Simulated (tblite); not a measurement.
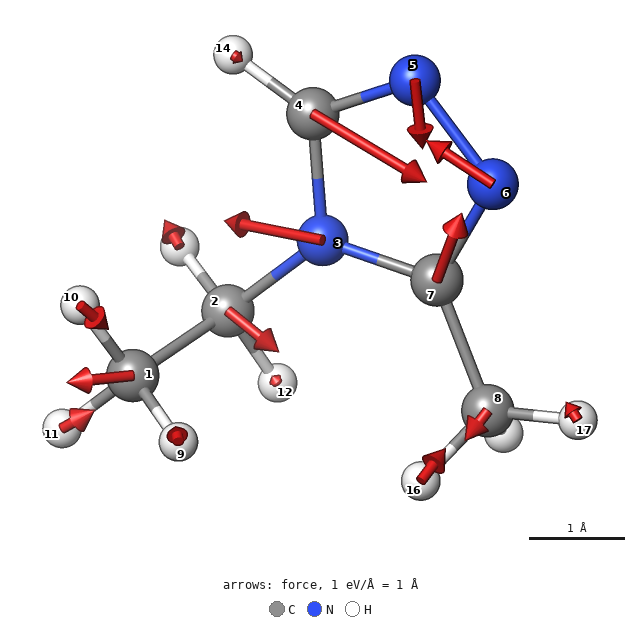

Starting geometry of C5H9N3 with the computed forces as red arrows. A ball-and-stick model, seen at a tilt.

Theory: tblite, GFN2-xTB geometry optimisation, gas phase. 

Is this structure relaxed? If not, where do the atoms go?

Answer. It isn't relaxed: the largest force vector, on a C atom, is 1.53 eV/Å. The final displacements follow the starting forces only in part (cosine between the two patterns 0.36). The atom that moves furthest after the best rigid fit is an N atom (0.062 Å). By element the largest moves are N 0.062 Å, H 0.060 Å, C 0.031 Å. Among the contacts that change: N–N 1.369 → 1.344 Å, C–H 1.106 → 1.089 Å, C–H 1.080 → 1.094 Å, C–N 1.376 → 1.363 Å. Among the angles between lasting bonds that change: C–N–C 124.6° → 127.6°, C–N–C 106.3° → 103.5°, C–C–H 110.8° → 108.4°. After 33 geometry steps the energy has fallen by 0.082 eV.

Run time: the GFN2-xTB geometry optimisation behind this (17 atoms in its input) took 0.14 s on one thread of Arm Neoverse V2, with a peak memory of 0.18 GiB. The host was shared with other jobs, which can slow a run.
